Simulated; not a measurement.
## Electronic structure of CH3BCl3F3Sn in real space

Input

```
crystal:
  periodic: [false, false, false]
  atoms:
    - {symbol: B, position_ang: [0.094861, -1.366202, -0.020607]}
    - {symbol: F, position_ang: [1.245430, -1.095690, 0.747631]}
    - {symbol: F, position_ang: [0.424485, -1.113378, -1.369802]}
    - {symbol: F, position_ang: [-0.463694, -2.554204, 0.204492]}
    - {symbol: Sn, position_ang: [0.800614, 1.036583, -0.327032]}
    - {symbol: C, position_ang: [-1.126110, -0.137535, 0.440977]}
    - {symbol: Cl, position_ang: [-0.386861, 2.199075, -1.915891]}
    - {symbol: Cl, position_ang: [0.990598, 2.250358, 1.617298]}
    - {symbol: Cl, position_ang: [2.925153, 0.854360, -1.146611]}
    - {symbol: H, position_ang: [-1.904531, -0.498936, -0.233748]}
    - {symbol: H, position_ang: [-1.246115, -0.506966, 1.462176]}
    - {symbol: H, position_ang: [-1.353929, 0.932535, 0.541016]}
basis:
  gaussian: {orbitals: def2-TZVPP}
hamiltonian: {xc: pbe0, dispersion: d4}
output: {orbitals: {seedname: orbitals}}
```

Command:

```sh
dft run in.yaml --threads 4 --pin off --events-out ev --progress --plain --max-ram 66560MiB --backend cuda --devices 0, --max-vram 37GiB
```

A transition-state structure; geometry: PBE0-D4/def2-TZVP; core potentials replace the inner electrons of Sn.

All numbers below come from an electronic-structure code, RKS PBE0-D4/def2-TZVPP.

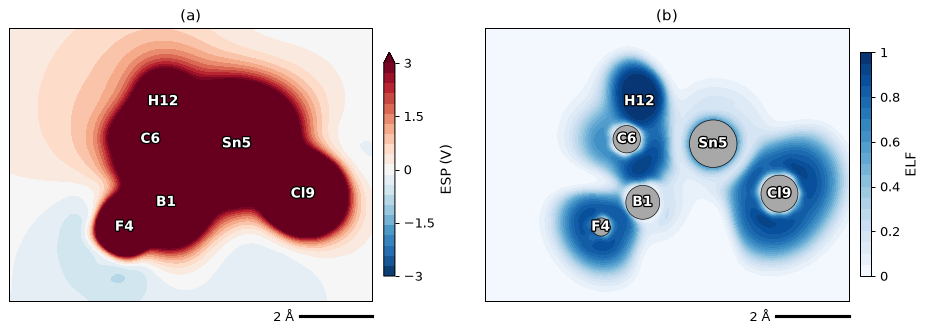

Figure 1. (a) molecular electrostatic potential; (b) electron localisation function on the plane of atoms B1, Sn5 and Cl9. Grey discs cover the atomic cores in the ELF map.

### Read the bonding off the picture.

The section cuts through B, F, Sn, C, Cl and H sites.
B–F (1.33 Å): the ELF peaks at about 0.85 between the atoms (a shared but strongly polarised pair).
C–B (1.79 Å): the ELF peaks at about 0.90 between the atoms; localised, covalent bonding.
Sn–Cl (2.28 Å): the ELF peaks at about 0.80 in the valence shell of Cl, 0.9 Å from its nucleus, and drops to about 0.20 between the two atoms.
C–Sn (2.38 Å): the ELF peaks at about 0.80 in the valence shell of C, 0.8 Å from its nucleus, and drops to about 0.15 between the two atoms.
Sn–B (2.52 Å): the ELF is about 0.15 at the midpoint.
The ELF also peaks beside F4 and Cl9, away from the bonds: lone-pair regions.
In this plane, outside the dense part of the molecule, the potential is most negative (−0.8 V) near F4.

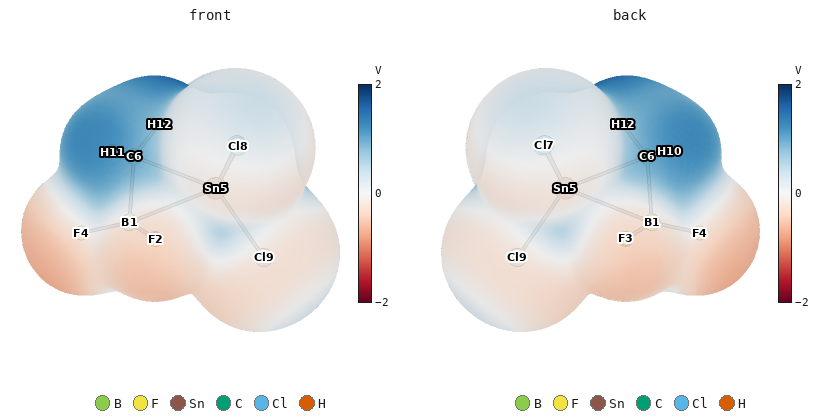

Figure 2. The molecular electrostatic potential painted on the density surface at 0.001 e/bohr³, seen from the front and from behind; the colour scale runs from red (negative) to blue (positive).

### Describe the electrostatic potential map.

The most negative region (about −0.7 V) lies over F4, the most positive (about +1.5 V) over H12. Cl9 shows a σ-hole: about +0.3 V at the tip opposite its bond, against about −0.2 V on its flanks.

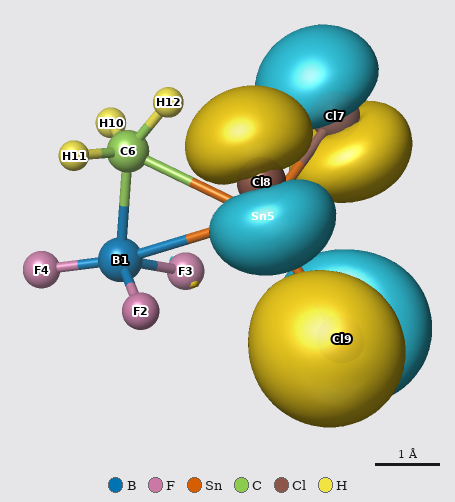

Figure 3. The HOMO at ±0.08 Å⁻³ᐟ² (yellow and cyan are the two phases), seen at a tilt.

### Describe this orbital and give its energy.

It lies mainly on Cl9 (about 60 %), Cl7 (about 20 %) and Cl8 (about 20 %). Its energy is −9.66 eV.

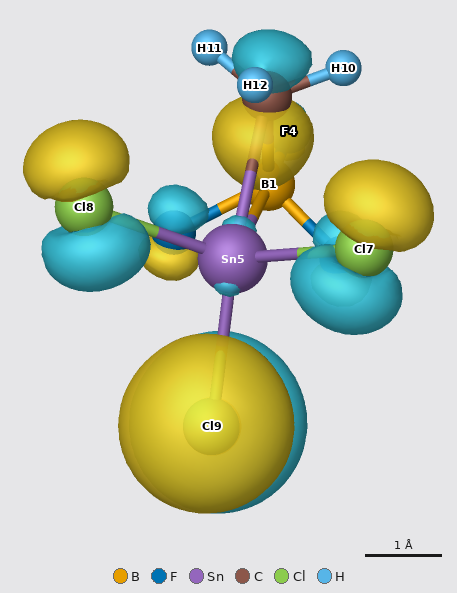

Figure 4. The HOMO−1 at ±0.1 Å⁻³ᐟ² (yellow and cyan are the two phases), seen at an oblique angle.

### Describe this orbital and give its energy.

It lies mainly on Cl9 (about 65 %), Cl7 (about 10 %) and Cl8 (about 10 %). Its energy is −9.71 eV.

Time and hardware: the PBE0-D4/def2-TZVPP run behind this (12 atoms in its input) took 4 s of wall time on one NVIDIA H100 GPU, with 4 threads of AMD EPYC 7R13. The host and GPU were shared with other jobs. The program was a development build.
